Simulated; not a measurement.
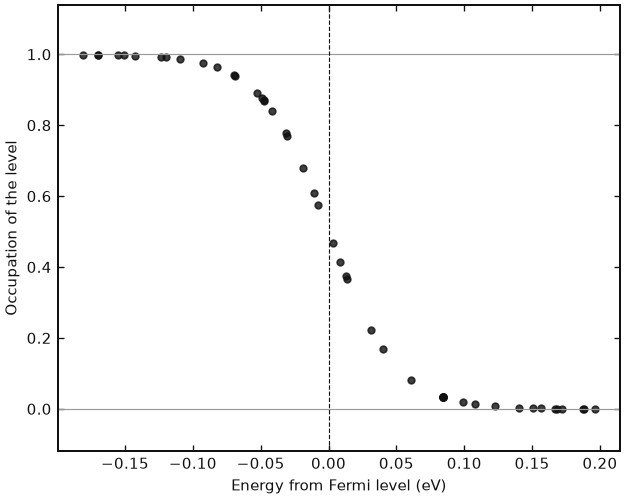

Occupations of the one-electron levels of the k mesh against their energy, from a run on LuSi2Rh2, space group I4/mmm (No. 139), 5 atoms in the cell, with the program.

**Name the smearing function and its width.**

Fermi-Dirac smearing with a width of 0.025 eV. The occupations stay between 0 and 1 and have long exponential tails; the slope at the Fermi level is 1/(4 × width).

Timing: the run behind this (5 atoms in its input) needed 5.6 s of wall time on 8 threads of Arm Neoverse V1, with a peak memory of 0.67 GiB. The host was shared, so the time is rough. The program was a development build.
